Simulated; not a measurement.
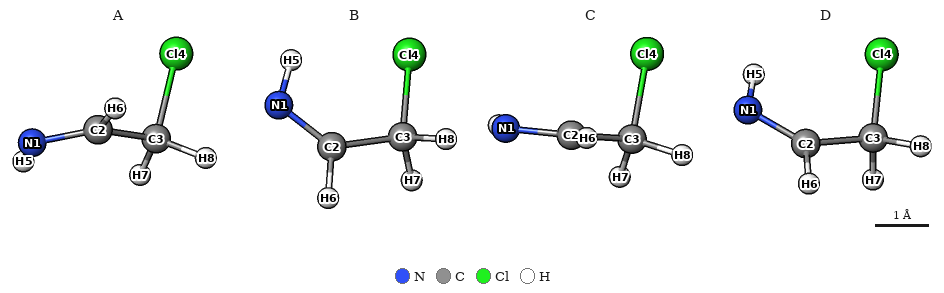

4 geometries from a converged minimum-energy path of C2H4ClN, shuffled. Style: ball-and-stick. Shown at a tilt.

These are results of RKS PBE-D4/def2-SVP, not measurements. Settings: 9 movable images; climbing image; force threshold 0.05 eV/Å; iteration limit 60; starting path through a guess of the saddle point.

Which frame is the top of the path?

Answer. C. In order along the path, whose images run from 0 to 10: B (image 0, 0.00 kcal/mol), D (image 2, +1.19 kcal/mol), C (image 6, +4.43 kcal/mol), A (image 8, +3.43 kcal/mol). The motion is a rotation about the C2–C3 bond by about 130°. No bond forms or breaks between the ends. Among the angles between lasting bonds that change up to the highest image: C3–C2–H6 112.5° → 115.7°, C2–C3–Cl4 113.1° → 110.9°.

Cost: 2.8 min on 1 thread of Intel(R) Xeon(R) Processor @ 2.70GHz, with other jobs on the host, peak memory 0.12 GiB.
